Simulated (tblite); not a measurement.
Run report: C5H13NSi, geometry relaxation

- system: C5H13NSi, SMILES C=C(C)CN(C)[SiH3]
- method: GFN2-xTB geometry optimisation, gas phase (tblite 0.8.0)

It belongs to a series of runs on one base structure; here: H on C replaced by isopropenyl.

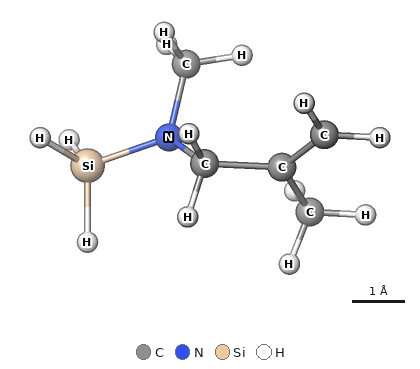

The input geometry (ball-and-stick view, seen at a tilt).

Results in brief:

```csv
quantity,value
outcome,converged
total energy,−598.2348 eV
hardware,"1 CPU thread, shared host"
wall time,0.66 s
peak memory,0.18 GiB
```

Input file:
```
{"job": {"kind": "relax", "xc": "GFN2-xTB", "basis": "xTB"}, "charge": 0, "multiplicity": 1}
C      2.216600     1.181700     0.585000
C      1.438500     0.150700     0.196400
C      1.901100    -0.813000    -0.861600
C      0.104100    -0.137300     0.846300
N     -1.028300    -0.166800    -0.085100
C     -1.263000     1.188500    -0.621900
Si    -2.379100    -1.190100     0.216700
H      3.176600     1.384600     0.126900
H      1.894200     1.866300     1.366600
H      1.213800    -0.772000    -1.722100
H      1.903700    -1.835400    -0.479900
H      2.896600    -0.580800    -1.222400
H     -0.106600     0.564100     1.680500
H      0.220300    -1.126300     1.337700
H     -2.006000     1.188500    -1.423200
H     -1.619000     1.870800     0.175000
H     -0.353000     1.622400    -1.060800
H     -1.872400    -2.561500     0.499500
H     -3.088200    -0.644700     1.407700
H     -3.255100    -1.179200    -0.964500
```

The first line tells a small driver script what to run in tblite; the rest is the geometry in Å.

Command:
```bash
OMP_NUM_THREADS=1 python <driver script> task.json out
```

What the program printed:
```
step      E/eV     max force
  0    -598.03977    1.429
  1    -598.08653    1.085
  2    -598.11214    0.469
  3    -598.13669    0.485
  4    -598.15910    0.385
  5    -598.16756    0.185
  6    -598.17325    0.168
  7    -598.17690    0.183
  8    -598.18038    0.138
  9    -598.18348    0.110
 10    -598.18673    0.151
 11    -598.18975    0.187
 12    -598.19241    0.126
 13    -598.19474    0.114
 14    -598.19702    0.113
 15    -598.19919    0.160
 16    -598.20085    0.117
 17    -598.20194    0.073
 18    -598.20287    0.070
 19    -598.20392    0.101
 20    -598.20506    0.107
 21    -598.20620    0.081
 22    -598.20743    0.085
 23    -598.20894    0.090
 24    -598.21066    0.120
 25    -598.21212    0.090
 26    -598.21313    0.069
 27    -598.21394    0.060
 28    -598.21484    0.074
 29    -598.21580    0.070
 30    -598.21669    0.066
 31    -598.21745    0.067
 32    -598.21815    0.074
 33    -598.21882    0.078
 34    -598.21944    0.074
 35    -598.22005    0.066
 36    -598.22074    0.070
 37    -598.22152    0.075
 38    -598.22222    0.057
 39    -598.22272    0.048
 40    -598.22309    0.045
 41    -598.22341    0.043
 42    -598.22369    0.039
 43    -598.22394    0.034
 44    -598.22420    0.041
 45    -598.22450    0.050
 46    -598.22481    0.045
 47    -598.22508    0.047
 48    -598.22532    0.037
 49    -598.22558    0.045
 50    -598.22591    0.050
 51    -598.22634    0.074
 52    -598.22685    0.106
 53    -598.22745    0.112
 54    -598.22810    0.085
 55    -598.22873    0.076
 56    -598.22921    0.048
 57    -598.22956    0.042
 58    -598.22990    0.042
 59    -598.23030    0.049
 60    -598.23072    0.049
 61    -598.23110    0.048
 62    -598.23142    0.050
 63    -598.23173    0.045
 64    -598.23199    0.058
 65    -598.23222    0.032
 66    -598.23237    0.026
 67    -598.23248    0.020
 68    -598.23257    0.019
 69    -598.23269    0.023
 70    -598.23282    0.022
 71    -598.23293    0.019
 72    -598.23302    0.016
 73    -598.23307    0.013
 74    -598.23310    0.012
 75    -598.23313    0.013
 76    -598.23316    0.013
 77    -598.23319    0.014
 78    -598.23321    0.012
 79    -598.23324    0.016
 80    -598.23330    0.020
 81    -598.23338    0.033
 82    -598.23351    0.043
 83    -598.23365    0.038
 84    -598.23379    0.029
 85    -598.23392    0.039
 86    -598.23409    0.041
 87    -598.23428    0.038
 88    -598.23443    0.025
 89    -598.23452    0.021
 90    -598.23457    0.017
 91    -598.23462    0.020
 92    -598.23468    0.020
 93    -598.23473    0.015
 94    -598.23477    0.010
```

Trajectory as extended XYZ (Å, eV, eV/Å), 5 of the 95 frames kept, from step=0 to step=94:
```
20
Properties=species:S:1:pos:R:3:forces:R:3 step=0 energy=-598.03977
C     2.2166    1.1817    0.5850   -0.9160  -0.7410  -0.2170
C     1.4385    0.1507    0.1964    0.9080   1.0630   0.2950
C     1.9011   -0.8130   -0.8616   -0.5310   0.0530  -0.2330
C     0.1041   -0.1373    0.8463   -0.0730  -0.5140   0.3090
N    -1.0283   -0.1668   -0.0851    0.6590   1.0050  -0.3110
C    -1.2630    1.1885   -0.6219   -0.0110  -0.2380   0.1670
Si   -2.3791   -1.1901    0.2167   -0.0510  -0.1530   0.3330
H     3.1766    1.3846    0.1269   -0.1970  -0.1130   0.1440
H     1.8942    1.8663    1.3666    0.1160  -0.1980  -0.2910
H     1.2138   -0.7720   -1.7221    0.1520  -0.0980   0.3250
H     1.9037   -1.8354   -0.4799   -0.0910   0.0930  -0.0050
H     2.8966   -0.5808   -1.2224    0.0820   0.1260   0.0770
H    -0.1066    0.5641    1.6805    0.1890   0.0440  -0.3840
H     0.2203   -1.1263    1.3377   -0.3140   0.2170  -0.3640
H    -2.0060    1.1885   -1.4232   -0.0280  -0.2890   0.2420
H    -1.6190    1.8708    0.1750    0.1490  -0.2040  -0.2560
H    -0.3530    1.6224   -1.0608   -0.0290  -0.3000   0.3070
H    -1.8724   -2.5615    0.4995   -0.0790   0.4660  -0.0800
H    -3.0882   -0.6447    1.4077   -0.1020  -0.2870  -0.1850
H    -3.2551   -1.1792   -0.9645    0.1680   0.0680   0.1300
20
Properties=species:S:1:pos:R:3:forces:R:3 step=24 energy=-598.21066
C     2.1793    1.1807    0.5699    0.0610   0.1010   0.0190
C     1.4351    0.1486    0.2111   -0.0340  -0.0150  -0.0300
C     1.8360   -0.8110   -0.8645    0.0010  -0.0050  -0.0250
C     0.1189   -0.1384    0.8883    0.0080  -0.0030   0.0320
N    -1.0079   -0.1088   -0.0200   -0.0240   0.0300  -0.0560
C    -1.2147    1.1890   -0.6164   -0.0300   0.0580  -0.0250
Si   -2.3440   -1.1626    0.2337    0.0030  -0.0230   0.0550
H     3.1339    1.3925    0.1152   -0.0380  -0.0270   0.0000
H     1.8616    1.8618    1.3432    0.0350  -0.0070  -0.0160
H     1.1123   -0.7934   -1.6761   -0.0760   0.0340  -0.0170
H     1.8596   -1.8286   -0.4810    0.0010  -0.0330   0.0710
H     2.8160   -0.5630   -1.2616    0.0300   0.0200  -0.0170
H    -0.0319    0.5766    1.7100    0.0160   0.0320   0.0190
H     0.1690   -1.1393    1.3198   -0.0170  -0.0650   0.0590
H    -1.9813    1.1104   -1.3841    0.0190   0.0080  -0.0290
H    -1.5473    1.9412    0.1132    0.0660  -0.0620   0.0250
H    -0.2884    1.5489   -1.0731   -0.0410  -0.0420   0.0280
H    -1.7519   -2.4757    0.4953   -0.0050   0.0160  -0.0470
H    -3.2272   -0.8284    1.3674    0.0100   0.0110  -0.0040
H    -3.1322   -1.0896   -0.9932    0.0170  -0.0280  -0.0450
20
Properties=species:S:1:pos:R:3:forces:R:3 step=47 energy=-598.22508
C     2.1867    1.1904    0.5528    0.0000  -0.0150   0.0070
C     1.4191    0.1596    0.2395    0.0330  -0.0210   0.0260
C     1.7570   -0.8110   -0.8477    0.0020  -0.0050  -0.0040
C     0.1140   -0.1139    0.9438    0.0060   0.0070  -0.0070
N    -0.9963   -0.0981    0.0133   -0.0180   0.0050   0.0240
C    -1.1768    1.1944   -0.6006   -0.0180   0.0020   0.0040
Si   -2.3085   -1.1939    0.1851   -0.0180  -0.0050   0.0030
H     3.1191    1.3801    0.0480    0.0060   0.0000   0.0020
H     1.9185    1.8833    1.3327    0.0040   0.0050   0.0060
H     0.9571   -0.8221   -1.5865    0.0080  -0.0250  -0.0070
H     1.8396   -1.8179   -0.4396    0.0070   0.0080   0.0020
H     2.6928   -0.5465   -1.3331   -0.0050  -0.0070  -0.0100
H    -0.0365    0.6266    1.7441   -0.0080   0.0080  -0.0170
H     0.1547   -1.1039    1.4069    0.0080   0.0200  -0.0210
H    -1.9714    1.1410   -1.3394   -0.0250  -0.0040  -0.0120
H    -1.4398    1.9608    0.1384   -0.0080   0.0220   0.0150
H    -0.2549    1.5074   -1.0963    0.0030   0.0060   0.0040
H    -1.6954   -2.5003    0.4305    0.0020   0.0150  -0.0190
H    -3.2455   -0.9032    1.2857   -0.0040  -0.0010   0.0030
H    -3.0384   -1.1220   -1.0807    0.0250  -0.0170   0.0020
20
Properties=species:S:1:pos:R:3:forces:R:3 step=70 energy=-598.23282
C     2.2344    1.1529    0.5445    0.0030  -0.0040  -0.0070
C     1.4187    0.1579    0.2371   -0.0090   0.0180   0.0090
C     1.7168   -0.8493   -0.8289    0.0000   0.0080   0.0170
C     0.1084   -0.0508    0.9562   -0.0100  -0.0060   0.0050
N    -1.0150   -0.0443    0.0438    0.0050   0.0050   0.0050
C    -1.2268    1.2471   -0.5600   -0.0020  -0.0050  -0.0010
Si   -2.2635   -1.2195    0.1258    0.0080   0.0050  -0.0070
H     3.1766    1.2930    0.0424    0.0140   0.0030  -0.0160
H     2.0005    1.8638    1.3196   -0.0050  -0.0020  -0.0030
H     0.8536   -0.9667   -1.4811   -0.0130   0.0040   0.0030
H     1.9175   -1.8176   -0.3714    0.0060  -0.0210  -0.0050
H     2.5793   -0.5546   -1.4200    0.0180  -0.0010  -0.0010
H    -0.0171    0.7258    1.7255   -0.0020  -0.0040  -0.0050
H     0.1344   -1.0209    1.4588   -0.0050  -0.0080  -0.0020
H    -2.0561    1.1928   -1.2599   -0.0070   0.0030  -0.0120
H    -1.4565    2.0118    0.1927   -0.0050   0.0000   0.0040
H    -0.3294    1.5626   -1.0988    0.0080   0.0120   0.0100
H    -1.5861   -2.4906    0.3821    0.0010  -0.0030   0.0010
H    -3.2780   -0.9986    1.1714   -0.0060  -0.0010   0.0090
H    -2.9167   -1.1841   -1.1828    0.0010  -0.0040  -0.0020
20
Properties=species:S:1:pos:R:3:forces:R:3 step=94 energy=-598.23477
C     2.2363    1.1538    0.5092    0.0000   0.0080  -0.0040
C     1.4193    0.1508    0.2330    0.0020   0.0000   0.0030
C     1.7081   -0.8789   -0.8137   -0.0030  -0.0010   0.0020
C     0.1107   -0.0426    0.9604    0.0040   0.0010   0.0060
N    -1.0138   -0.0272    0.0494    0.0070  -0.0060  -0.0010
C    -1.2402    1.2736   -0.5282   -0.0020  -0.0070   0.0040
Si   -2.2445   -1.2221    0.1035   -0.0030   0.0030   0.0060
H     3.1746    1.2834   -0.0038   -0.0010  -0.0020  -0.0070
H     2.0053    1.8839    1.2670    0.0020   0.0010   0.0050
H     0.8378   -1.0011   -1.4560    0.0040  -0.0050  -0.0070
H     1.9063   -1.8410   -0.3411    0.0010  -0.0020  -0.0030
H     2.5684   -0.6006   -1.4168    0.0000  -0.0010   0.0090
H    -0.0063    0.7363    1.7276    0.0020   0.0070   0.0020
H     0.1285   -1.0120    1.4644    0.0030  -0.0020   0.0010
H    -2.0176    1.2085   -1.2853    0.0000   0.0000  -0.0010
H    -1.5533    2.0039    0.2290    0.0010   0.0020   0.0020
H    -0.3213    1.6409   -0.9927   -0.0080   0.0040  -0.0040
H    -1.5503   -2.4825    0.3690   -0.0040  -0.0010  -0.0060
H    -3.2759   -1.0202    1.1373   -0.0070  -0.0030  -0.0050
H    -2.8774   -1.1963   -1.2152   -0.0010   0.0040  -0.0020
```

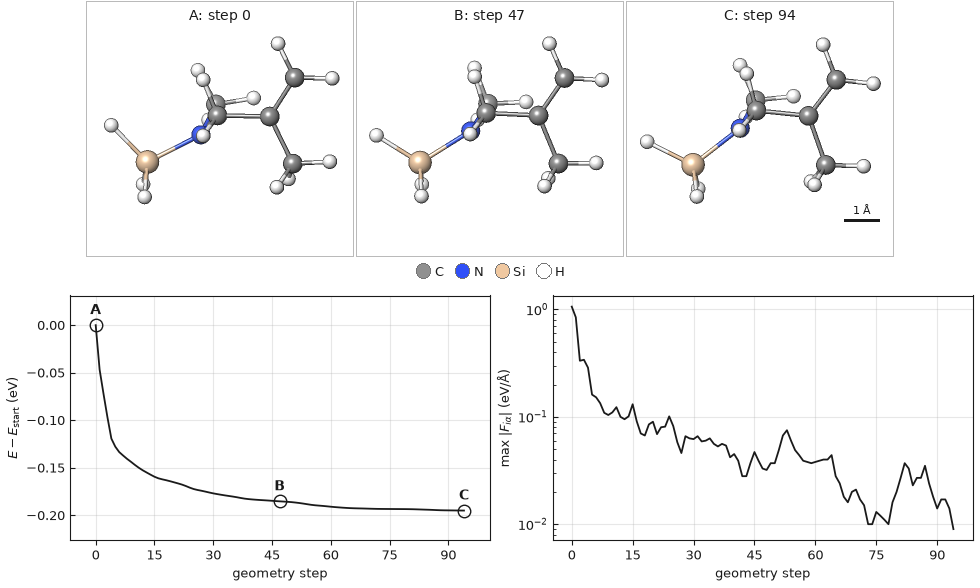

Frames of the relaxation (ball-and-stick view, seen at a tilt) above the curves, on which the letters mark them (steps are counted from 0).

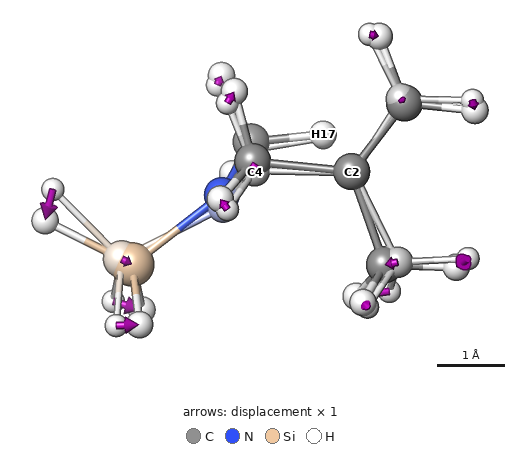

Start (faint) and end (solid) with the displacements as pink arrows, at true length (ball-and-stick view, seen at a tilt). The two geometries are laid on each other by the best rigid fit. Over 94 geometry steps the energy falls by 0.195 eV. The largest force component goes from 1.1 to 0.009 eV/Å. The largest move after the best rigid fit is that of H10, 0.51 Å. Largest moves by element: H 0.51 Å, C 0.21 Å, N 0.19 Å, Si 0.18 Å. Among the contacts that change: N5–C6 1.477 → 1.441 Å, C1–C2 1.349 → 1.323 Å, Si7–H18 1.489 → 1.463 Å, C4–N5 1.467 → 1.447 Å. Among the angles that change: N5–Si7–H19 107.2° → 115.4°, H13–C4–H14 104.5° → 108.0°, H15–C6–H17 105.7° → 109.0°. (Atoms are counted from 1 in the order of the input.)

Hardware used: one thread of Arm Neoverse V1. The machine was shared with other jobs.
